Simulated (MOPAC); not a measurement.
# AlH3SO (SMILES [OH][AlH][SH]): MNDO

What is the vertical ionisation energy of AlH3SO at MNDO? 

Program for the calculation: MOPAC 23.2.5.

12 further runs of the same task are left out: 1 that didn't finish, 11 set aside as unsound or not needed.

### 1 The molecule

AlH3SO has 6 atoms, charge 0, and is taken as a singlet. SMILES: `[OH][AlH][SH]`. The shape was relaxed beforehand at MNDO. This is one conformer, not always the lowest.

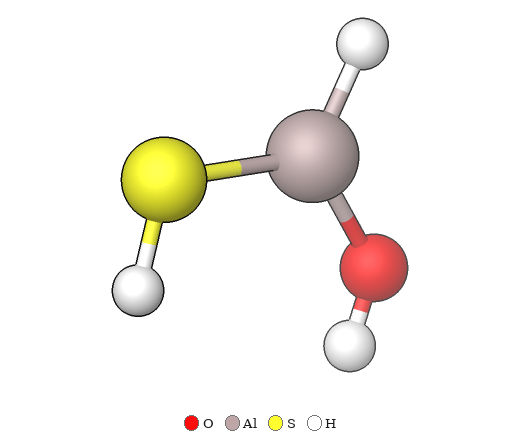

The structure, seen from a chosen angle (oxygen red, aluminium light grey, sulfur yellow, hydrogen white).

### 2 The harmonic vibrations at MNDO

Input file job.mop:

```
MNDO THERMO FORCE SINGLET AUX(PRECISION=6) T=10M THREADS=1
MNDO frequencies
[OH][AlH][SH]
O     -1.063445 +1    -0.498890 +1    -0.855676 +1
Al     0.287287 +1     0.393148 +1    -0.537043 +1
S      1.157896 +1     0.353589 +1     1.319776 +1
H     -1.526985 +1    -1.060276 +1    -0.277094 +1
H      0.843337 +1     1.186167 +1    -1.548787 +1
H      0.439930 +1    -0.450463 +1     2.039851 +1
```

Run with:

```bash
mopac job.mop
```

job.out:

```text
MOPAC v23.2.5
MNDO CALCULATION RESULTS
[...]
           Empirical Formula: H3 O Al S  =     6 atoms
      MOLECULAR POINT GROUP   :   Cs
[...]
 DIPOLE           X         Y         Z       TOTAL
 POINT-CHG.     0.149    -0.209    -0.000     0.257
 HYBRID        -2.271     0.959    -0.001     2.465
 SUM           -2.122     0.750    -0.001     2.251
          GRADIENT NORM =   0.04257
[...]
          ZERO POINT ENERGY      20.590 KCAL/MOL
[...]
 FREQUENCY           214.13         O 1 -- Al2         +46.7% (213.1%)      0.5%
[...]
 FREQUENCY           252.73         S 3 -- H 6         +84.6% ( 94.8%)      0.0%
[...]
 FREQUENCY           966.53         O 1 -- Al2         +51.8% ( 90.0%)     97.0%
[...]
 FREQUENCY          2122.97         Al2 -- H 5         +99.5% (100.0%)    100.0%
[...]
 FREQUENCY          3031.17         S 3 -- H 6         +99.9% (100.0%)    100.0%
[...]
 FREQUENCY          4139.24         O 1 -- H 4         +99.6% (100.0%)     99.9%
[...]
   TEMP. (K)   PARTITION FUNCTION   H.O.F.    ENTHALPY  HEAT CAPACITY ENTROPY
                                   KCAL/MOL   CAL/MOLE    CAL/K/MOL  CAL/K/MOL
 298.00  VIB.     0.3287D+01                  1292.7914    10.1037     6.7031
         ROT.     0.4788D+05                   888.2803     2.9808    24.3957
         INT.     0.1574D+06                  2181.0717    13.0845    31.0988
         TRA.     0.6668D+27                  1480.4672     4.9680    38.9776
         TOT.                      -78.993    3661.5389    18.0525    70.0765
 200.00  VIB.     0.1698D+01                   472.3590     6.4295     3.4135
         ROT.     0.2632D+05                   596.1613     2.9808    23.2070
[...]
           FORCE CONSTANT IN CARTESIAN COORDINATES (Millidynes/A)
    ATOM   CHEMICAL       X               Y               Z
   NUMBER   SYMBOL  FORCE CONSTANT  FORCE CONSTANT  FORCE CONSTANT
      1       O        8.345921        6.268065        0.257077
      2      Al        6.484020        4.251068        0.686639
      3       S        3.553671        4.666945        0.097538
      4       H        4.102694        5.854935        0.111998
      5       H        0.874879        2.015533        0.136171
      6       H        2.531267        3.033944        0.035982
[...]
 * JOB ENDED NORMALLY *
[...]
```

Wall time 0.08 s (1 thread of Arm Neoverse N1, shared host).

### 3 The doublet cation: a single-point energy at MNDO

Input file run.mop:

```
MNDO DOUBLET CHARGE=1 DISP 1SCF AUX(PRECISION=9) THREADS=1


O     -1.063445 +1    -0.498890 +1    -0.855676 +1
Al     0.287287 +1     0.393148 +1    -0.537043 +1
S      1.157896 +1     0.353589 +1     1.319776 +1
H     -1.526985 +1    -1.060276 +1    -0.277094 +1
H      0.843337 +1     1.186167 +1    -1.548787 +1
H      0.439930 +1    -0.450463 +1     2.039851 +1
```

Run with:

```bash
mopac run.mop
```

run.out:

```text
MOPAC v23.2.5
MNDO CALCULATION RESULTS
[...]
           Empirical Formula: H3 O Al S  =     6 atoms
      MOLECULAR POINT GROUP   :   Cs
[...]
     SCF FIELD WAS ACHIEVED
[...]
                              SUM =        142.35131 KCAL/MOL = FINAL HEAT OF FORMATION
          TOTAL ENERGY            =       -633.59804 EV
          ELECTRONIC ENERGY       =      -1318.36994 EV
          CORE-CORE REPULSION     =        684.77190 EV
          COSMO AREA              =        106.40 SQUARE ANGSTROMS
          COSMO VOLUME            =         93.94 CUBIC ANGSTROMS
          IONIZATION POTENTIAL    =         16.987195 EV
          ALPHA SOMO LUMO (EV)    =        -17.164 -6.491
          BETA  SOMO LUMO (EV)    =        -16.987 -9.188
          NO. OF ALPHA ELECTRONS  =          9
          NO. OF BETA  ELECTRONS  =          8
          MOLECULAR WEIGHT        =         78.0646         POINT GROUP:  Cs
[...]
                             CARTESIAN COORDINATES
   1    O       -1.063445000    -0.498890000    -0.855676000
   2   Al        0.287287000     0.393148000    -0.537043000
   3    S        1.157896000     0.353589000     1.319776000
   4    H       -1.526985000    -1.060276000    -0.277094000
   5    H        0.843337000     1.186167000    -1.548787000
   6    H        0.439930000    -0.450463000     2.039851000
           Empirical Formula: H3 O Al S  =     6 atoms
      MOLECULAR POINT GROUP   :   Cs
[...]
              NET ATOMIC CHARGES AND DIPOLE CONTRIBUTIONS
  ATOM NO.   TYPE          CHARGE      No. of ELECS.   s-Pop       p-Pop
    1          O          -0.444988        6.4450     1.76048     4.68451
    2         Al           0.840402        2.1596     0.92538     1.23422
    3          S           0.442953        5.5570     1.85460     3.70245
    4          H           0.229929        0.7701     0.77007
    5          H          -0.110235        1.1102     1.11023
    6          H           0.041938        0.9581     0.95806
 DIPOLE           X         Y         Z       TOTAL
 POINT-CHG.     2.153     0.677     2.511     3.376
 HYBRID        -1.671    -1.614     0.982     2.522
 SUM            0.482    -0.937     3.493     3.649
[...]
                    (S**2)  =    0.755252
[...]
 * JOB ENDED NORMALLY *
[...]
```

Run time: 0.04 s. Hardware: 1 thread of Arm Neoverse N1, shared host.

### 4 Results

Level: MNDO.

| quantity | value |
| --- | --- |
| run 2, MNDO: heat of formation | -79.0 kcal/mol |
| run 2, MNDO: lowest harmonic wavenumber | 214 cm⁻¹ |
| run 2, MNDO: highest harmonic wavenumber | 4139 cm⁻¹ |
| run 2, MNDO: zero-point energy | 86.1 kJ/mol |
| doublet cation: total energy | -23.28430 Eh |
| doublet cation: HOMO energy (over α and β) | -16.99 eV |
| doublet cation: LUMO energy (over α and β) | -9.19 eV |
| doublet cation: heat of formation | 142.4 kcal/mol |
| doublet cation: ⟨S²⟩ | 0.755 |
| vertical ionisation energy (to the doublet cation) | 9.598 eV |

**Reading.** Removing an electron at fixed nuclei costs 9.60 eV (221 kcal/mol). All 12 modes (run 2, MNDO) are real, so the shape is a minimum at this level.
